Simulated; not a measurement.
**What a change does: single-point calculation on CH₆AlNO**

System: CH₆AlNO.
Method of run 1: RKS SPW92/def2-TZVPP.

The geometry comes from this level: PBE0-D4/def2-TZVP. Text and figures count atoms from 1; the logs count them from 0 in places.

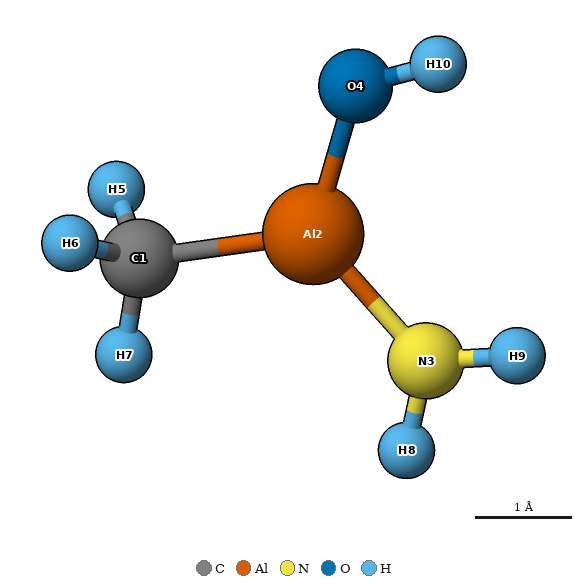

Fig. 1: The structure as given in the input (ball-and-stick view, seen at a tilt; atoms are numbered from 1 in the order of the input). Sticks mark near contacts. Bond lengths as drawn: Al–C 1.94 Å, Al–N 1.77 Å, Al–O 1.70 Å, C–H 1.09 Å, H–N 1.01 Å and H–O 0.95 Å.

### The input, run 1
```yaml
crystal:
  periodic: [false, false, false]
  atoms:
    - {symbol: C, position_ang: [-1.256264, 1.059351, -0.079900]}
    - {symbol: Al, position_ang: [0.360053, -0.011776, -0.153932]}
    - {symbol: N, position_ang: [0.497477, -1.553413, 0.706759]}
    - {symbol: O, position_ang: [1.665826, 0.571508, -1.074407]}
    - {symbol: H, position_ang: [-1.627816, 1.276864, -1.085262]}
    - {symbol: H, position_ang: [-1.064748, 2.023639, 0.399944]}
    - {symbol: H, position_ang: [-2.058001, 0.565591, 0.474656]}
    - {symbol: H, position_ang: [-0.239849, -1.950770, 1.265797]}
    - {symbol: H, position_ang: [1.301333, -2.159042, 0.719485]}
    - {symbol: H, position_ang: [2.504890, 0.126749, -1.170141]}
basis:
  gaussian: {orbitals: def2-TZVPP}
hamiltonian: {xc: lda}
output: {orbitals: {seedname: orbitals}}
```

Hardware: 2 CPU threads, shared host.

### Output (run 1)
```
Functional definition: SPW92
  exchange = slater_x
  correlation = pw_c
1109 factors; their error is unknown
mean field evaluation 1: about -11181.2777 eV, gradient 1.2e2 eV
mean field evaluation 2: about -11110.4211 eV, gradient 2.0e2 eV
mean field evaluation 4: about -11206.4155 eV, gradient 2.5e1 eV
mean field evaluation 8: about -11207.7218 eV, gradient 2.3e-1 eV
mean field evaluation 16: about -11207.7138 eV, gradient 1.4e-4 eV
mean field -11207.71376276 eV, -411.8758839200 hartree, gradient 3.7e-5 eV, S^2 0.000000; 0 other end points of the search recorded, 0 dependent functions left out
reference -11207.71380375 eV, -411.8758854265 hartree; 20, 20 occupied and 199, 199 virtual orbitals, 1109 factors
Total energy: -11207.71380375 eV, -411.8758854265 hartree
```

The input of run 2 differs as follows (lines with − go, lines with + come):
```diff
-hamiltonian: {xc: lda}
+correlation: {method: ccsd_t}
```

How does run 2 compare with run 1?

The total energies belong to different methods, so their difference says nothing on which is more stable or more accurate. The HOMO goes from −6.02 to −10.78 eV. The LUMO goes from −0.82 to 2.65 eV.

### Output (run 2)
```
Functional definition: HF
  exchange = exact_x
  correlation = 0
1289 factors; integrals over basis functions are off by at most 1.1e-3 eV
mean field evaluation 1: about -11226.6776 eV, gradient 5.5e1 eV
mean field evaluation 2: about -11226.7648 eV, gradient 5.5e1 eV
mean field evaluation 4: about -11232.4545 eV, gradient 3.6e0 eV
mean field evaluation 8: about -11232.5212 eV, gradient 3.1e-1 eV
mean field evaluation 16: about -11232.5216 eV, gradient 1.2e-6 eV
mean field -11232.52160522 eV, -412.7875553151 hartree, gradient 1.2e-6 eV, S^2 0.000000; 0 other end points of the search recorded, 0 dependent functions left out
8 core orbitals not correlated: weight in the atoms' cores, before any rotation towards them, 1.000 or more for the frozen orbitals, at most 0.000 for the correlated occupied ones
reference -11232.52160522 eV, -412.7875553151 hartree; 12, 12 occupied and 199, 199 virtual orbitals, 1289 factors
second order -19.54125250 eV of doubles, -0.00000000 eV of singles
cycle   1  -19.81423843 eV  change   -2.7e-1 eV  update   8.5e-2
cycle   2  -20.21893348 eV  change   -4.0e-1 eV  update   2.4e-2
cycle   3  -20.31354894 eV  change   -9.5e-2 eV  update   1.2e-2
cycle   4  -20.30650077 eV  change    7.0e-3 eV  update   3.1e-3
cycle   5  -20.30589649 eV  change    6.0e-4 eV  update   1.4e-3
cycle   6  -20.30620171 eV  change   -3.1e-4 eV  update   4.1e-4
cycle   7  -20.30594947 eV  change    2.5e-4 eV  update   1.4e-4
cycle   8  -20.30591878 eV  change    3.1e-5 eV  update   4.4e-5
cycle   9  -20.30592720 eV  change   -8.4e-6 eV  update   1.7e-5
perturbative correction -0.72627361 eV, -0.0266900628 hartree
Total energy: -11253.55380603 eV, -413.5604744387 hartree
```

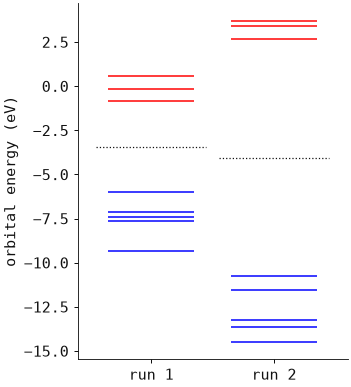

Fig. 2: The five highest filled and three lowest empty orbital energies of the two runs; the dotted lines part filled from empty levels. The HOMO–LUMO gap is 5.21 eV in run 1 and 13.43 eV in run 2.

### The two runs side by side

```csv
quantity,run 1,run 2
outcome,converged,converged
total energy (hartree),−411.875885,−413.560474
HOMO (eV),−6.02,−10.78
LUMO (eV),−0.82,2.65
basis functions,219,219
wall time (shared host),1.4 s,60 s
```
